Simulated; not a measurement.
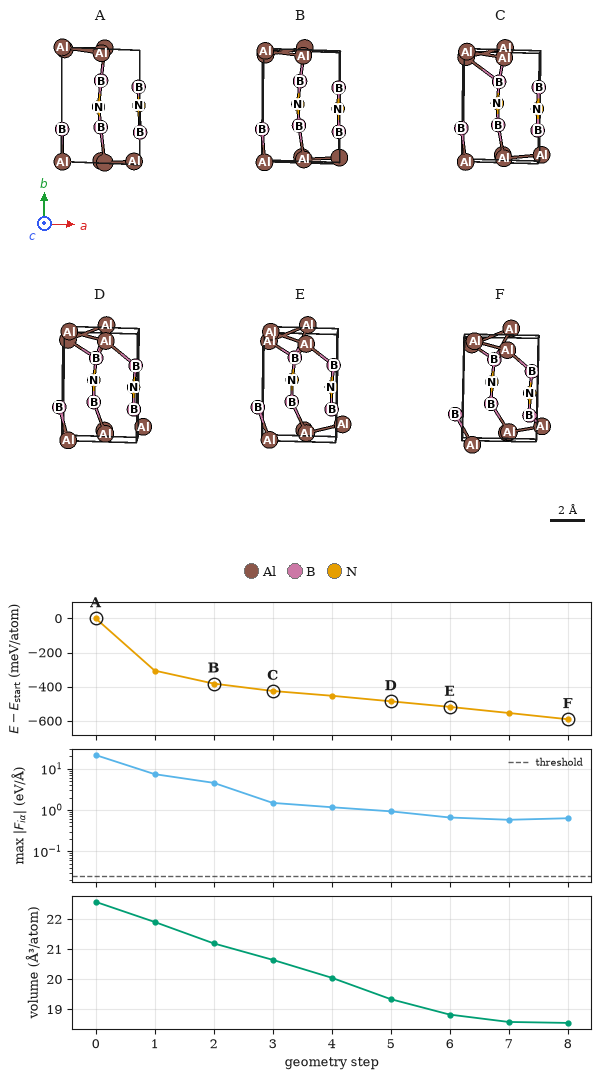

Frames of a relaxation of crystalline Al$_{3}$B$_{2}$N (a generated structure, set up in P1) (coarse preliminary run), marked on the history of the run. The picture is a ball-and-stick view of the cell of the calculation, seen along the c axis.

These are results of an electronic-structure code, DFT PBE, scalar-relativistic, plane waves, PAW, not measurements. (plane-wave cutoff 420 eV; k-point mesh 6 × 4 × 4; occupations gaussian; smearing width 0.2 eV; no spin polarisation; cell and atoms relaxed; force threshold 0.025 eV/Å; at most 60 steps)

**What happens along the run?**

The run was cut off at its time limit before the relaxation converged, so the last structure is only a point on the way. The energy falls by 590 meV per atom in 8 geometry steps. Largest force component: 21 eV/Å at the start, 0.63 eV/Å at the end. The pressure goes from 1.22 to 0.44 GPa. The largest move relative to the cell is that of an Al atom, 0.94 Å roughly along [3 2 0]. By element the largest moves are Al 0.94 Å, N 0.74 Å, B 0.68 Å. Cell: a 4.715 → 4.488 Å (−4.8 %), b 6.912 → 6.264 Å (−9.4 %), c 8.320 → 7.932 Å (−4.7 %), α 89.0° → 86.4°, β 90.9° → 90.3°, γ 92.4° → 89.9°. Volume −17.8 %. Among the contacts that change: Al–B 3.552 → 2.160 Å, Al–B 3.348 → 2.222 Å, Al–B 3.303 → 2.230 Å, Al–B 3.165 → 2.205 Å. New near contacts form: Al–B (3.30 → 2.23 Å), Al–B (3.35 → 2.22 Å). Bond angles that change, for instance: B–Al–B 176.6° → 114.7°, B–Al–B 158.8° → 112.6°, Al–Al–B 106.4° → 150.7°. The space group stays P1 (No. 1). Cost: 6 min on 1 thread of Arm Neoverse V2, on a shared host, peak memory 0.64 GiB. From step 0 to 2: an Al atom moves most (0.38 Å), volume −6.1 %, energy −382 meV per atom. From step 2 to 3: an Al atom moves most (0.19 Å), volume −2.6 %, energy −43.2 meV per atom. From step 3 to 5: an Al atom moves most (0.38 Å), volume −6.3 %, energy −60.4 meV per atom. From step 5 to 6: an Al atom moves most (0.19 Å), volume −2.7 %, energy −32.6 meV per atom. From step 6 to 8: a B atom moves most (0.38 Å), volume −1.5 %, energy −72.3 meV per atom.

```tsv
step	E − E(0), meV/atom	largest force component, eV/Å	pressure, GPa	volume, Å³/atom
0	0.00	21.4262	1.22	22.572
1	-305.95	7.3772	-1.11	21.903
2	-381.98	4.5449	-0.64	21.191
3	-425.15	1.4846	0.73	20.644
4	-453.06	1.1661	0.07	20.048
5	-485.55	0.9274	-0.23	19.337
6	-518.16	0.6576	0.17	18.823
7	-553.86	0.5789	0.37	18.578
8	-590.48	0.6299	0.44	18.546
```
